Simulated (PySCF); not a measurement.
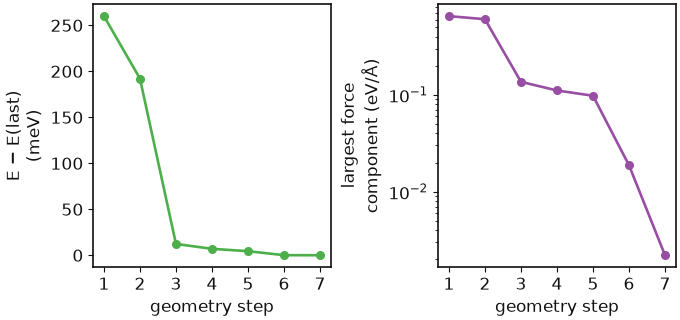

History of a geometry optimisation. The start has point group D2h, which is kept. A held symmetry can leave a saddle point.

K2Cl2 molecule; PySCF 2.14.0, RKS-based PBE0, K def2-TZVP, Cl def2-TZVP; non-relativistic Hamiltonian; density fitting.

> How did the optimisation end?

The optimisation met its thresholds at geometry 7, counting the start as the first. The energy fell by about 260 meV from the first step to the last. The largest force component goes from about 0.65 eV/Å at the start to 2.2 × 10⁻³ eV/Å at the end.

> By which step was nine tenths of the energy gained?

By step 3 of 7.

The PySCF run behind this (4 atoms in its input) took 35 s (wall time) on 2 threads (processor not recorded).
